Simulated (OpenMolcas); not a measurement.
# RI-MP2/ANO-RCC-VDZ (DKH2, Cholesky decomposition, electric field 0.005 a.u., field axis x) run of SnH3Br (SnBrH3)

Aim: the energy difference between two shapes of SnH3Br (SnBrH3) at RI-MP2/ANO-RCC-VDZ (DKH2, Cholesky decomposition, electric field 0.005 a.u., field axis x), from 2 runs. 

The results are computed with OpenMolcas 26.06.

4 further runs of the same task are left out: 1 that didn't finish, 3 set aside as unsound or not needed.

## Step 1: The system as given

The species is SnH3Br (5 atoms), meant as a singlet with charge 0. SMILES: `[H][Sn]([H])([H])[Br]`. The shape comes from GFN2-xTB, which is rough for such elements, and wasn't checked as a minimum.

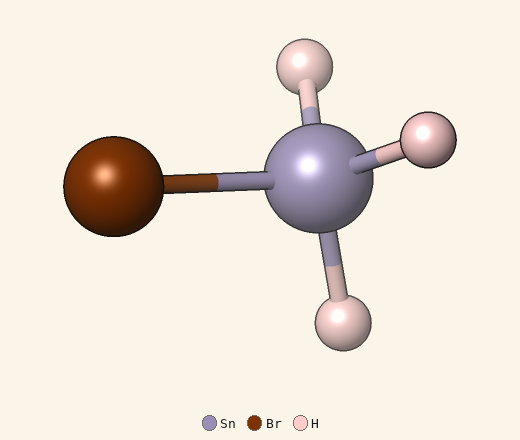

The structure, seen from a chosen angle (tin purple, bromine brown, hydrogen pink).

## Step 2: The energy at RI-MP2/ANO-RCC-VDZ (DKH2, Cholesky decomposition, electric field 0.005 a.u., field axis x)

Contents of geom.xyz:

```xyz
5

Sn    -0.001560     0.001550    -0.201000
Br     0.012690    -0.020700     2.254080
H      1.598490     0.011380    -0.692950
H     -0.808630     1.392010    -0.667020
H     -0.800990    -1.384240    -0.693110
```

Contents of run.input:

```
&GATEWAY
  Coord
  geom.xyz
  Basis
  ANO-RCC-VDZ
  Group
  NoSym

&SEWARD
  Low

&FFPT
  Dipole
  X -0.005

&SCF
  PrOrbitals
  1 1

&MBPT2
  Frozen
  27
```

On the command line:

```bash
$ export MOLCAS_MEM=1860
$ pymolcas run.input > run.log
```

The log of the run:

```text
--- Start Module: gateway ---
[...]
--- Stop Module: gateway /rc=_RC_ALL_IS_WELL_ ---
[...]
      Basis functions           59
[...]
--- Start Module: scf ---
[...]
       Convergence after   9 Iterations
[...]
::    Total SCF energy                              -8778.4874076578
[...]
      Total spin, S                                     0.0000000000
[...]
      Total electronic charge=   88.000000
      Total            charge=   -0.000000
[...]
      Dipole Moment (debye):
      Origin of the operator (angstrom)=    0.0040   -0.0071    0.7517
                   X=  4.3300E-01               Y=  2.9502E-02               Z= -3.4695E+00           Total=  3.4965E+00
      Quadrupole Moment (debye*angstrom):
[...]
--- Stop Module: scf /rc=_RC_ALL_IS_WELL_ ---
--- Start Module: mbpt2 ---
[...]
WARNING!
Default frozen orbitals as non valence orbitals is overwritten by user input.
Default values:  32
[...]
       Reference weight ( Cref**2 )         =        0.95340
::    Total MBPT2 energy                            -8778.5769307662
[...]
--- Stop Module: mbpt2 /rc=_RC_ALL_IS_WELL_ ---
[...]
```

Run time: 11 s. Hardware: 1 thread of Intel Xeon 6975P-C (Granite Rapids), shared host; peak memory 0.23 GiB.

## Step 3: The distorted shape

Contents of geom.xyz:

```xyz
5

Sn    -0.017681    -0.006563    -0.223016
Br    -0.012127    -0.042969     2.262162
H      1.589602     0.007854    -0.668408
H     -0.770326     1.388869    -0.640744
H     -0.791453    -1.371000    -0.691624
```

Contents of run.input:

```
&GATEWAY
 Coord
 geom.xyz
 Basis
 ANO-RCC-VDZ
 Group
 NoSym

&SEWARD
 Low

&FFPT
 Dipole
 X -0.005

&SCF
 PrOrbitals
 1 1

&MBPT2
 Frozen
 27
```

On the command line:

```bash
$ export MOLCAS_MEM=1860
$ pymolcas run.input > run.log
```

The log of the run:

```text
--- Start Module: gateway ---
[...]
--- Stop Module: gateway /rc=_RC_ALL_IS_WELL_ ---
[...]
      Basis functions           59
[...]
--- Start Module: scf ---
[...]
       Convergence after   9 Iterations
[...]
::    Total SCF energy                              -8778.4871263496
[...]
      Total spin, S                                     0.0000000000
[...]
      Total electronic charge=   88.000000
      Total            charge=   -0.000000
[...]
      Dipole Moment (debye):
      Origin of the operator (angstrom)=   -0.0151   -0.0206    0.7420
                   X=  3.0664E-01               Y=  1.9223E-02               Z= -3.8436E+00           Total=  3.8559E+00
      Quadrupole Moment (debye*angstrom):
[...]
--- Stop Module: scf /rc=_RC_ALL_IS_WELL_ ---
--- Start Module: mbpt2 ---
[...]
WARNING!
Default frozen orbitals as non valence orbitals is overwritten by user input.
Default values:  32
[...]
       Reference weight ( Cref**2 )         =        0.95392
::    Total MBPT2 energy                            -8778.5761413301
[...]
--- Stop Module: mbpt2 /rc=_RC_ALL_IS_WELL_ ---
[...]
```

Run time: 11 s. Hardware: 1 thread of Intel Xeon 6975P-C (Granite Rapids), shared host; peak memory 0.23 GiB.

## Step 4: Results

At RI-MP2/ANO-RCC-VDZ (DKH2, Cholesky decomposition, electric field 0.005 a.u., field axis x), 27 core orbitals frozen:

| quantity | value |
| --- | --- |
| first shape: total energy | -8778.57693 Eh |
| first shape: dipole moment (mean-field density) | 3.50 D |
| first shape: HOMO–LUMO gap (Hartree–Fock orbitals) | 12.74 eV |
| first shape: correlation energy (27 core orbitals frozen) | -89.5 mEh |
| distorted shape: total energy | -8778.57614 Eh |
| distorted shape: dipole moment (mean-field density) | 3.86 D |
| distorted shape: HOMO–LUMO gap (Hartree–Fock orbitals) | 12.59 eV |
| distorted shape: correlation energy (27 core orbitals frozen) | -89.0 mEh |
| energy change with the atoms displaced | 0.021 eV |

In words: With the atoms displaced the energy rises by 0.02 eV (2.1 kJ/mol). The first shape isn't relaxed at this level, so the change isn't measured from a minimum. Mulliken charges (first shape) of the mean-field density run from -0.40 on Br2 to +0.79 on Sn1.
